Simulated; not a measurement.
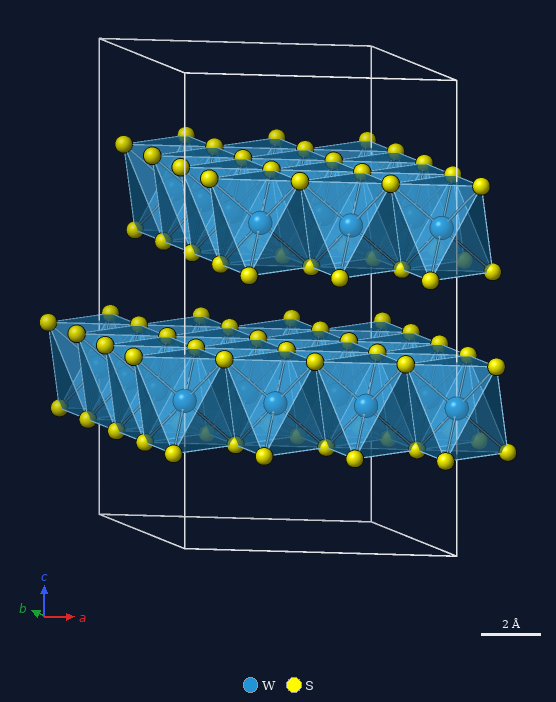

Figure 1. The starting structure (polyhedral view of the 3 × 3 repeat of the cell, with the vacuum cut short, seen slightly off an axis; polyhedra are completed across the faces of the cell). An atom can appear more than once, as a periodic image.

## WS2: geometry relaxation (part 1 of 2)

WS2 (slab, 6 atoms in the cell), computed with DFT PBE+D3(BJ), scalar-relativistic, plane waves, PAW, PAW set soft_1, no spin polarisation.

The input holds or restrains some coordinates. Forces given for the steps count only the free coordinates.

## What the program printed
```
Engine: dft, aarch64-unknown-linux-gnu
Pseudopotentials: kind: paw
Pseudopotential: W, paw, valence charge 14, recommended cutoff 420 eV (normal), [file]
Pseudopotential: S, paw, valence charge 6, recommended cutoff 420 eV (normal), [file]
Functional definition: PBE
  parameter kappa = 0.804
  parameter beta = 0.06672455060314922
  exchange = pbe_x(kappa = kappa, mu = beta*pi^2/3)
  correlation = pbe_c(beta = beta)
Crystal: 6 atoms, lattice volume = 207.570 Å³
Basis set: ecut = 420 eV, 4027 PW (Γ), exchange–correlation on 48×48×320 points (8 copies of the dense FFT grid, shifted against one another)
Bands: 32, of which v1, the nominal top of the filled ones, is band 26 counted from 1 (25 counted from 0)
Symmetry: 1 space group operations
k-points: 74 of 144 (time reversal used)
Non-local potential: W, projectors of the file, l = 0: 3, l = 1: 2, l = 2: 2, l = 3: 1
Non-local potential: S, projectors of the file, l = 0: 2, l = 1: 2, l = 2: 1
PAW form: soft (Blöchl's): semilocal exchange-correlation on the pseudo side does not see the compensation charge
PAW one-centre angular grid: W, 590 points (default); XC on 64 Gauss nodes
PAW one-centre angular grid: S, 110 points (default); XC on 64 Gauss nodes
Initial density: superposition of atomic densities (neutral atoms: chi_scale 0, normalization atom)
Initial wavefunctions: pseudopotential atomic-orbital guess
Functional: x = pbe(κ = 0.804, μ = 0.2195149727645171), c = pbe(β = 0.06672455060314922)
SCF iter   1: F=—  HF=-24386.235193 eV  |F-HF|=—  |Δ(HF+E_count)|=         —  Δρ=3.37e-2  dr2=2.84e0  ethr=3.10e-3  p=-0.000 e·Å  D=-2.99e-7 V/Å  ΔV_dip=0.00 eV  dr2_dipole=2.55e-8  V_vac-E_F(+/−)=5.86/5.86 eV  ⟨swp⟩=9.1  Hψ=14006  notcnv=0
efield: sawtooth ramp at fractional position 0.8652 (placed from the atoms, in the widest stretch of the axis that holds none; the zero of the levels goes with the place), width 0.0400; the density the first Hamiltonian is built on has a dipole p = -0.000 e·Å; the dipole correction subtracts the counter field D = -2.99e-7 V/Å, which shifts the + side's vacuum level by +0.00 eV against the − side's; the planar-averaged density in the ramp window peaks in size at 4.9e-7 e/Å³
preconditioner: auto → LDOS  [metal: Δε(μ)=0.066 eV  Ē_g=8.352 eV  σ=0.100 eV  W_gap=0.34  n_scr=16 (ndim 8)  ℏωp=15.5 eV  f_vac=0.464  D(μ)=2.84/eV (n_scr^D=10)  β→1.0]
SCF iter   2: F=—  HF=-24385.711646 eV  |F-HF|=—  |Δ(HF+E_count)|=   5.24e-1  Δρ=1.65e-2  dr2=1.07e0  ethr=3.10e-3  p=-0.001 e·Å  D=-1.21e-3 V/Å  ΔV_dip=0.03 eV  dr2_dipole=5.97e-5  V_vac-E_F(+/−)=4.27/4.24 eV  ⟨swp⟩=3.8  Hψ=7061  notcnv=0  defer=87
SCF iter   3: F=—  HF=-24385.424444 eV  |F-HF|=—  |Δ(HF+E_count)|=   2.87e-1  Δρ=4.12e-3  dr2=5.49e-2  ethr=2.06e-3  p=0.000 e·Å  D=2.82e-4 V/Å  ΔV_dip=-0.01 eV  dr2_dipole=8.01e-6  V_vac-E_F(+/−)=4.99/4.99 eV  ⟨swp⟩=3.5  Hψ=5239  notcnv=0  defer=87
SCF iter   4: F=—  HF=-24385.408513 eV  |F-HF|=—  |Δ(HF+E_count)|=   1.59e-2  Δρ=9.25e-4  dr2=2.31e-3  ethr=1.06e-4  p=-0.000 e·Å  D=-9.16e-5 V/Å  ΔV_dip=0.00 eV  dr2_dipole=6.15e-7  V_vac-E_F(+/−)=4.88/4.88 eV  ⟨swp⟩=2.7  Hψ=4576  notcnv=0  defer=84
SCF iter   5: F=—  HF=-24385.408230 eV  |F-HF|=—  |Δ(HF+E_count)|=   2.83e-4  Δρ=1.57e-4  dr2=3.26e-5  ethr=4.43e-6  p=0.000 e·Å  D=5.41e-5 V/Å  ΔV_dip=-0.00 eV  dr2_dipole=8.60e-8  V_vac-E_F(+/−)=4.87/4.87 eV  ⟨swp⟩=2.7  Hψ=4672  notcnv=0  defer=84
SCF iter   6: F=—  HF=-24385.408168 eV  |F-HF|=—  |Δ(HF+E_count)|=   6.21e-5  Δρ=3.15e-5  dr2=1.94e-6  ethr=6.27e-8  p=-0.000 e·Å  D=-2.14e-5 V/Å  ΔV_dip=0.00 eV  dr2_dipole=3.98e-9  V_vac-E_F(+/−)=4.87/4.87 eV  ⟨swp⟩=3.2  Hψ=5423  notcnv=0  defer=84
iter 7 did not close the SCF: its close was put off until two iterations running show no level that it waits for move by more than its bar (scf_convergence_deferred on its scf_iter line)
SCF iter   7: F=-24385.408169 eV  HF=-24385.408169 eV  |F-HF|=4.01e-8  |Δ(HF+E_count)|=   5.39e-7  Δρ=7.98e-6  dr2=1.42e-7  ethr=4.33e-10  p=0.000 e·Å  D=5.35e-6 V/Å  ΔV_dip=-0.00 eV  dr2_dipole=3.04e-11  V_vac-E_F(+/−)=4.87/4.87 eV  ⟨swp⟩=13.4  Hψ=14421  notcnv=0
iter 8 did not close the SCF: its close was put off until two iterations running show no level that it waits for move by more than its bar (scf_convergence_deferred on its scf_iter line)
SCF iter   8: F=-24385.408169 eV  HF=-24385.408169 eV  |F-HF|=1.10e-8  |Δ(HF+E_count)|=   7.08e-8  Δρ=2.67e-6  dr2=1.64e-8  ethr=2.74e-10  p=-0.000 e·Å  D=-9.37e-7 V/Å  ΔV_dip=0.00 eV  dr2_dipole=2.14e-16  V_vac-E_F(+/−)=4.87/4.87 eV  ⟨swp⟩=3.0  Hψ=9815  notcnv=0
SCF iter   9: F=-24385.408169 eV  HF=-24385.408169 eV  |F-HF|=2.19e-9  |Δ(HF+E_count)|=   1.55e-8  Δρ=5.34e-7  dr2=4.35e-10  ethr=3.15e-11  p=-0.000 e·Å  D=-8.14e-8 V/Å  ΔV_dip=0.00 eV  dr2_dipole=2.45e-12  V_vac-E_F(+/−)=4.87/4.87 eV  ⟨swp⟩=2.0  Hψ=7859  notcnv=0
SCF 1 converged in 9 iterations: F = -24385.408169 eV  dr2 = 4.35e-10
  greatest PAW one-centre occupation: 0.999 electrons in one spin orbital (limit 2), on the W atom at site 3 (counted from 0), in its partial waves of l = 0
relax step   1: F+E_penalty+E_count = -24385.40816863 eV  Δ(F+E_penalty+E_count) = +0.000e0 eV  max|allowed force component| = 5.394e-2 eV/Å  Δτ_max = 0.0000 Å  (9 SCF iters, dr2 threshold 2.25e-7 eV, accepted)
Initial density: handed on by an earlier stage of this run
Initial wavefunctions: those handed on with the density
iter 1 solved again at ethr=3.58e-4 eV; its pass at ethr=3.10e-3 eV (dr2=1.86e-1 eV) is discarded
SCF iter   1: F=—  HF=-24385.449012 eV  |F-HF|=—  |Δ(HF+E_count)|=         —  Δρ=9.97e-3  dr2=1.88e-1  ethr=3.58e-4  p=-0.000 e·Å  D=-8.48e-7 V/Å  ΔV_dip=0.00 eV  dr2_dipole=1.73e-2  V_vac-E_F(+/−)=4.87/4.87 eV  ⟨swp⟩=1.2  Hψ=11747  notcnv=0  defer=80
efield: sawtooth ramp at fractional position 0.8652 (handed on by an earlier solve), width 0.0400; the density the first Hamiltonian is built on has a dipole p = -0.000 e·Å; the dipole correction subtracts the counter field D = -8.48e-7 V/Å, which shifts the + side's vacuum level by +0.00 eV against the − side's; the planar-averaged density in the ramp window peaks in size at 1.4e-6 e/Å³
preconditioner: auto → LDOS  [metal: Δε(μ)=0.092 eV  Ē_g=8.005 eV  σ=0.100 eV  W_gap=0.48  n_scr=16 (ndim 8)  ℏωp=15.5 eV  f_vac=0.480  D(μ)=2.27/eV (n_scr^D=10)  β→1.0]
SCF iter   2: F=—  HF=-24385.426213 eV  |F-HF|=—  |Δ(HF+E_count)|=   2.28e-2  Δρ=3.24e-3  dr2=3.40e-2  ethr=3.58e-4  p=0.002 e·Å  D=1.98e-3 V/Å  ΔV_dip=-0.05 eV  dr2_dipole=1.37e-4  V_vac-E_F(+/−)=4.84/4.89 eV  ⟨swp⟩=2.0  Hψ=4413  notcnv=0  defer=80
SCF iter   3: F=—  HF=-24385.415921 eV  |F-HF|=—  |Δ(HF+E_count)|=   1.03e-2  Δρ=1.32e-3  dr2=6.34e-3  ethr=6.53e-5  p=-0.001 e·Å  D=-1.13e-3 V/Å  ΔV_dip=0.03 eV  dr2_dipole=4.47e-6  V_vac-E_F(+/−)=4.91/4.88 eV  ⟨swp⟩=2.3  Hψ=4558  notcnv=0  defer=80
SCF iter   4: F=—  HF=-24385.413682 eV  |F-HF|=—  |Δ(HF+E_count)|=   2.24e-3  Δρ=2.18e-4  dr2=1.24e-4  ethr=1.22e-5  p=0.000 e·Å  D=8.98e-5 V/Å  ΔV_dip=-0.00 eV  dr2_dipole=2.25e-6  V_vac-E_F(+/−)=4.88/4.88 eV  ⟨swp⟩=2.5  Hψ=4241  notcnv=0  defer=80
SCF iter   5: F=—  HF=-24385.413481 eV  |F-HF|=—  |Δ(HF+E_count)|=   2.00e-4  Δρ=5.30e-5  dr2=9.09e-6  ethr=2.38e-7  p=0.000 e·Å  D=3.44e-5 V/Å  ΔV_dip=-0.00 eV  dr2_dipole=1.08e-7  V_vac-E_F(+/−)=4.88/4.88 eV  ⟨swp⟩=2.3  Hψ=4452  notcnv=0  defer=85
iter 6 did not close the SCF: its close was put off until two iterations running show no level that it waits for move by more than its bar (scf_convergence_deferred on its scf_iter line)
SCF iter   6: F=-24385.413482 eV  HF=-24385.413482 eV  |F-HF|=8.28e-8  |Δ(HF+E_count)|=   2.94e-7  Δρ=8.29e-6  dr2=1.28e-7  ethr=3.50e-10  p=0.000 e·Å  D=1.23e-4 V/Å  ΔV_dip=-0.00 eV  dr2_dipole=1.06e-8  V_vac-E_F(+/−)=4.88/4.88 eV  ⟨swp⟩=11.7  Hψ=16069  notcnv=0
SCF iter   7: F=-24385.413482 eV  HF=-24385.413482 eV  |F-HF|=2.33e-9  |Δ(HF+E_count)|=   1.41e-7  Δρ=1.95e-6  dr2=1.24e-8  ethr=2.46e-10  p=0.000 e·Å  D=1.32e-4 V/Å  ΔV_dip=-0.00 eV  dr2_dipole=1.87e-10  V_vac-E_F(+/−)=4.88/4.88 eV  ⟨swp⟩=3.0  Hψ=9884  notcnv=0
SCF 2 converged in 7 iterations: F = -24385.413482 eV  dr2 = 1.24e-8
relax step   2: F+E_penalty+E_count = -24385.41348187 eV  Δ(F+E_penalty+E_count) = -5.313e-3 eV  max|allowed force component| = 1.388e-1 eV/Å  Δτ_max = 0.1950 Å  (7 SCF iters, dr2 threshold 1.82e-7 eV, accepted)
SCF iter   1: F=—  HF=-24385.415127 eV  |F-HF|=—  |Δ(HF+E_count)|=         —  Δρ=6.93e-4  dr2=9.56e-4  ethr=1.79e-5  p=0.000 e·Å  D=1.32e-4 V/Å  ΔV_dip=-0.00 eV  dr2_dipole=3.07e-6  V_vac-E_F(+/−)=4.88/4.88 eV  ⟨swp⟩=3.4  Hψ=6105  notcnv=0  defer=85
efield: sawtooth ramp at fractional position 0.8652 (handed on by an earlier solve), width 0.0400; the density the first Hamiltonian is built on has a dipole p = 0.000 e·Å; the dipole correction subtracts the counter field D = 1.32e-4 V/Å, which shifts the + side's vacuum level by -0.00 eV against the − side's; the planar-averaged density in the ramp window peaks in size at 1.3e-6 e/Å³
preconditioner: auto → LDOS  [insulator: Δε(μ)=0.102 eV  Ē_g=8.008 eV  σ=0.100 eV  W_gap=0.52  n_scr=16 (ndim 8)  ℏωp=15.5 eV  f_vac=0.478  D(μ)=2.30/eV (n_scr^D=10)  ε∞_Penn≈4.7  β→1.0]
SCF iter   2: F=—  HF=-24385.414898 eV  |F-HF|=—  |Δ(HF+E_count)|=   2.30e-4  Δρ=2.45e-4  dr2=2.65e-4  ethr=1.84e-6  p=-0.000 e·Å  D=-1.58e-4 V/Å  ΔV_dip=0.00 eV  dr2_dipole=3.37e-6  V_vac-E_F(+/−)=4.88/4.87 eV  ⟨swp⟩=2.0  Hψ=4740  notcnv=0  defer=85
SCF iter   3: F=—  HF=-24385.414839 eV  |F-HF|=—  |Δ(HF+E_count)|=   5.84e-5  Δρ=8.17e-5  dr2=2.68e-5  ethr=5.11e-7  p=0.000 e·Å  D=3.57e-5 V/Å  ΔV_dip=-0.00 eV  dr2_dipole=6.73e-8  V_vac-E_F(+/−)=4.88/4.88 eV  ⟨swp⟩=2.1  Hψ=4072  notcnv=0  defer=85
SCF iter   4: F=-24385.414831 eV  HF=-24385.414832 eV  |F-HF|=2.20e-7  |Δ(HF+E_count)|=   7.61e-6  Δρ=1.13e-5  dr2=4.19e-7  ethr=2.31e-9  p=-0.000 e·Å  D=-5.07e-6 V/Å  ΔV_dip=0.00 eV  dr2_dipole=3.22e-8  V_vac-E_F(+/−)=4.88/4.88 eV  ⟨swp⟩=10.3  Hψ=15733  notcnv=0
SCF 3 converged in 4 iterations: F = -24385.414831 eV  dr2 = 4.19e-7
  greatest PAW one-centre occupation: 0.999 electrons in one spin orbital (limit 2), on the W atom at site 0 (counted from 0), in its partial waves of l = 0
relax step   3: F+E_penalty+E_count = -24385.41483130 eV  Δ(F+E_penalty+E_count) = -1.349e-3 eV  max|allowed force component| = 5.586e-3 eV/Å  Δτ_max = 0.0146 Å  (4 SCF iters, dr2 threshold 1.20e-6 eV, accepted)
iter 1 solved again at ethr=8.05e-10 eV; its pass at ethr=3.10e-3 eV (dr2=4.18e-7 eV) is discarded
SCF iter   1: F=—  HF=-24385.414858 eV  |F-HF|=—  |Δ(HF+E_count)|=         —  Δρ=1.12e-5  dr2=4.19e-7  ethr=8.05e-10  p=-0.000 e·Å  D=-5.07e-6 V/Å  ΔV_dip=0.00 eV  dr2_dipole=3.20e-8  V_vac-E_F(+/−)=4.88/4.88 eV  ⟨swp⟩=1.0  Hψ=6512  notcnv=0
efield: sawtooth ramp at fractional position 0.8652 (handed on by an earlier solve), width 0.0400; the density the first Hamiltonian is built on has a dipole p = -0.000 e·Å; the dipole correction subtracts the counter field D = -5.07e-6 V/Å, which shifts the + side's vacuum level by +0.00 eV against the − side's; the planar-averaged density in the ramp window peaks in size at 1.3e-6 e/Å³
preconditioner: auto → LDOS  [insulator: Δε(μ)=0.102 eV  Ē_g=8.010 eV  σ=0.100 eV  W_gap=0.52  n_scr=16 (ndim 8)  ℏωp=15.5 eV  f_vac=0.478  D(μ)=2.29/eV (n_scr^D=10)  ε∞_Penn≈4.7  β→1.0]
SCF iter   2: F=—  HF=-24385.414832 eV  |F-HF|=—  |Δ(HF+E_count)|=   2.60e-5  Δρ=6.20e-6  dr2=2.10e-7  ethr=8.05e-10  p=-0.000 e·Å  D=-7.54e-7 V/Å  ΔV_dip=0.00 eV  dr2_dipole=1.30e-8  V_vac-E_F(+/−)=4.88/4.88 eV  ⟨swp⟩=2.0  Hψ=4067  notcnv=0
SCF iter   3: F=-24385.414832 eV  HF=-24385.414832 eV  |F-HF|=4.98e-9  |Δ(HF+E_count)|=   1.53e-8  Δρ=9.79e-7  dr2=2.06e-9  ethr=1.73e-11  p=-0.000 e·Å  D=-1.57e-6 V/Å  ΔV_dip=0.00 eV  dr2_dipole=2.75e-11  V_vac-E_F(+/−)=4.88/4.88 eV  ⟨swp⟩=4.8  Hψ=12189  notcnv=0
SCF 4 converged in 3 iterations: F = -24385.414832 eV  dr2 = 2.06e-9
relax step   4: F+E_penalty+E_count = -24385.41483159 eV  Δ(F+E_penalty+E_count) = -2.872e-7 eV  max|allowed force component| = 5.553e-3 eV/Å  Δτ_max = 0.0000 Å  (3 SCF iters, accepted)
SCF iter   1: F=—  HF=-24385.415038 eV  |F-HF|=—  |Δ(HF+E_count)|=         —  Δρ=4.28e-4  dr2=3.21e-4  ethr=6.50e-6  p=-0.000 e·Å  D=-1.53e-6 V/Å  ΔV_dip=0.00 eV  dr2_dipole=1.44e-5  V_vac-E_F(+/−)=4.88/4.88 eV  ⟨swp⟩=3.4  Hψ=6325  notcnv=0  defer=78
efield: sawtooth ramp at fractional position 0.8652 (handed on by an earlier solve), width 0.0400; the density the first Hamiltonian is built on has a dipole p = -0.000 e·Å; the dipole correction subtracts the counter field D = -1.53e-6 V/Å, which shifts the + side's vacuum level by +0.00 eV against the − side's; the planar-averaged density in the ramp window peaks in size at 1.3e-6 e/Å³
preconditioner: auto → LDOS  [insulator: Δε(μ)=0.102 eV  Ē_g=8.009 eV  σ=0.100 eV  W_gap=0.52  n_scr=16 (ndim 8)  ℏωp=15.5 eV  f_vac=0.477  D(μ)=2.31/eV (n_scr^D=10)  ε∞_Penn≈4.7  β→1.0]
SCF iter   2: F=—  HF=-24385.414997 eV  |F-HF|=—  |Δ(HF+E_count)|=   4.06e-5  Δρ=1.38e-4  dr2=6.90e-5  ethr=6.18e-7  p=-0.000 e·Å  D=-6.54e-5 V/Å  ΔV_dip=0.00 eV  dr2_dipole=2.08e-6  V_vac-E_F(+/−)=4.88/4.88 eV  ⟨swp⟩=2.0  Hψ=4726  notcnv=0  defer=78
SCF iter   3: F=—  HF=-24385.414968 eV  |F-HF|=—  |Δ(HF+E_count)|=   2.95e-5  Δρ=5.67e-5  dr2=1.15e-5  ethr=1.33e-7  p=0.000 e·Å  D=4.24e-5 V/Å  ΔV_dip=-0.00 eV  dr2_dipole=4.41e-9  V_vac-E_F(+/−)=4.88/4.88 eV  ⟨swp⟩=2.4  Hψ=4066  notcnv=0  defer=78
SCF iter   4: F=—  HF=-24385.414966 eV  |F-HF|=—  |Δ(HF+E_count)|=   2.05e-6  Δρ=9.32e-6  dr2=2.28e-7  ethr=2.22e-8  p=-0.000 e·Å  D=-6.85e-6 V/Å  ΔV_dip=0.00 eV  dr2_dipole=7.22e-9  V_vac-E_F(+/−)=4.88/4.88 eV  ⟨swp⟩=3.2  Hψ=4716  notcnv=0  defer=78
SCF iter   5: F=—  HF=-24385.414871 eV  |F-HF|=—  |Δ(HF+E_count)|=   9.44e-5  Δρ=1.69e-6  dr2=7.44e-9  ethr=1.73e-11  p=-0.000 e·Å  D=-1.42e-6 V/Å  ΔV_dip=0.00 eV  dr2_dipole=3.54e-15  V_vac-E_F(+/−)=4.88/4.88 eV  ⟨swp⟩=10.0  Hψ=15303  notcnv=0
SCF iter   6: F=-24385.414871 eV  HF=-24385.414871 eV  |F-HF|=1.32e-9  |Δ(HF+E_count)|=   1.31e-8  Δρ=3.51e-7  dr2=3.17e-10  ethr=1.43e-11  p=-0.000 e·Å  D=-3.98e-6 V/Å  ΔV_dip=0.00 eV  dr2_dipole=1.21e-11  V_vac-E_F(+/−)=4.88/4.88 eV  ⟨swp⟩=3.0  Hψ=9641  notcnv=0
SCF 5 converged in 6 iterations: F = -24385.414871 eV  dr2 = 3.17e-10
relax step   5: F+E_penalty+E_count = -24385.41487139 eV  Δ(F+E_penalty+E_count) = -3.980e-5 eV  max|allowed force component| = 9.844e-4 eV/Å  Δτ_max = 0.0081 Å  (6 SCF iters, accepted)
SCF iter   1: F=—  HF=-24385.414996 eV  |F-HF|=—  |Δ(HF+E_count)|=         —  Δρ=2.46e-4  dr2=1.07e-4  ethr=2.04e-6  p=-0.000 e·Å  D=-3.95e-6 V/Å  ΔV_dip=0.00 eV  dr2_dipole=5.74e-6  V_vac-E_F(+/−)=4.88/4.88 eV  ⟨swp⟩=3.5  Hψ=6208  notcnv=0
efield: sawtooth ramp at fractional position 0.8652 (handed on by an earlier solve), width 0.0400; the density the first Hamiltonian is built on has a dipole p = -0.000 e·Å; the dipole correction subtracts the counter field D = -3.95e-6 V/Å, which shifts the + side's vacuum level by +0.00 eV against the − side's; the planar-averaged density in the ramp window peaks in size at 1.2e-6 e/Å³
preconditioner: auto → LDOS  [insulator: Δε(μ)=0.102 eV  Ē_g=8.009 eV  σ=0.100 eV  W_gap=0.52  n_scr=16 (ndim 8)  ℏωp=15.5 eV  f_vac=0.477  D(μ)=2.32/eV (n_scr^D=10)  ε∞_Penn≈4.7  β→1.0]
SCF iter   2: F=—  HF=-24385.414986 eV  |F-HF|=—  |Δ(HF+E_count)|=   9.99e-6  Δρ=7.99e-5  dr2=2.31e-5  ethr=2.06e-7  p=-0.000 e·Å  D=-3.47e-5 V/Å  ΔV_dip=0.00 eV  dr2_dipole=5.72e-7  V_vac-E_F(+/−)=4.88/4.88 eV  ⟨swp⟩=2.0  Hψ=4728  notcnv=0
SCF iter   3: F=—  HF=-24385.414977 eV  |F-HF|=—  |Δ(HF+E_count)|=   9.83e-6  Δρ=3.28e-5  dr2=3.89e-6  ethr=4.44e-8  p=0.000 e·Å  D=2.57e-5 V/Å  ΔV_dip=-0.00 eV  dr2_dipole=2.48e-9  V_vac-E_F(+/−)=4.88/4.88 eV  ⟨swp⟩=2.4  Hψ=4105  notcnv=0
SCF iter   4: F=—  HF=-24385.414877 eV  |F-HF|=—  |Δ(HF+E_count)|=   9.96e-5  Δρ=5.50e-6  dr2=7.97e-8  ethr=7.47e-9  p=-0.000 e·Å  D=-2.87e-6 V/Å  ΔV_dip=0.00 eV  dr2_dipole=1.74e-9  V_vac-E_F(+/−)=4.88/4.88 eV  ⟨swp⟩=3.2  Hψ=4648  notcnv=0
SCF iter   5: F=-24385.414877 eV  HF=-24385.414877 eV  |F-HF|=5.16e-9  |Δ(HF+E_count)|=  9.82e-10  Δρ=1.01e-6  dr2=2.80e-9  ethr=1.73e-11  p=0.000 e·Å  D=7.44e-7 V/Å  ΔV_dip=-0.00 eV  dr2_dipole=3.65e-13  V_vac-E_F(+/−)=4.88/4.88 eV  ⟨swp⟩=11.3  Hψ=13133  notcnv=0
SCF 6 converged in 5 iterations: F = -24385.414877 eV  dr2 = 2.80e-9
relax step   6: F+E_penalty+E_count = -24385.41487702 eV  Δ(F+E_penalty+E_count) = -5.630e-6 eV  max|allowed force component| = 5.449e-4 eV/Å  Δτ_max = 0.0047 Å  (5 SCF iters, accepted)
```

Cost: a run of the PBE+D3(BJ) relaxation behind this (6 atoms in its input) took 4.8 min on one thread of Arm Neoverse V1, with a peak memory of 0.64 GiB. The command was `dft run input.yaml --threads 1 --pin off --max-ram 3072MiB --backend cpu --events-out ev --progress --plain --runs-dir out`. The host was shared, and the program was a development build.
